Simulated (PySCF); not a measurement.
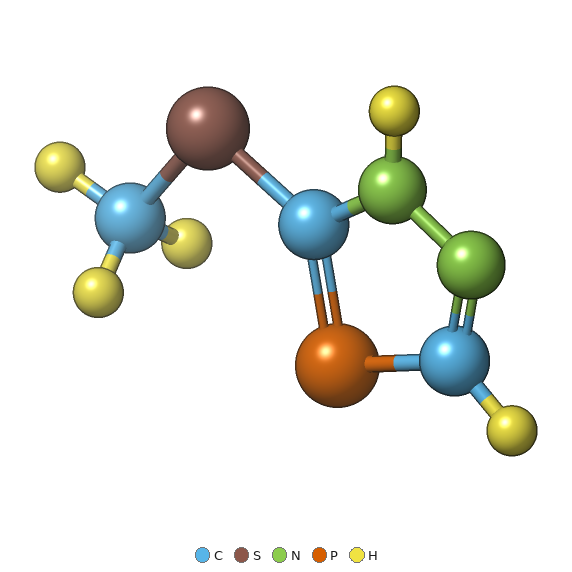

The geometry was computed by an optimisation with GFN2-xTB. No frequency run is at hand to confirm it as a minimum. Level of theory: B3LYP/def2-SVPD, gas phase (PySCF 2.14.0). Excitations: vertical, linear response.

What does the calculation give?

The species is C3H5N2PS (`CSc1[nH]ncp1`).
- dipole moment: 2.14 D
- HOMO energy (Kohn–Sham orbital): −6.12 eV
- LUMO energy (Kohn–Sham orbital): −0.79 eV
- HOMO–LUMO gap: 5.32 eV
- mean static polarisability: 94.6 bohr³
- lowest vertical singlet excitation: 4.71 eV
- its oscillator strength: 0.000
- brightest of the 8 lowest singlets: 4.91 eV
- its oscillator strength: 0.20

The geometry is semi-empirical. Around P such bond lengths and angles can be off by a tenth of an ångström or more and by several degrees, and values that hang on the shape move with them.

The TDDFT B3LYP/def2-SVPD run behind this (12 atoms in its input) needed 92 s on one thread (processor not recorded).
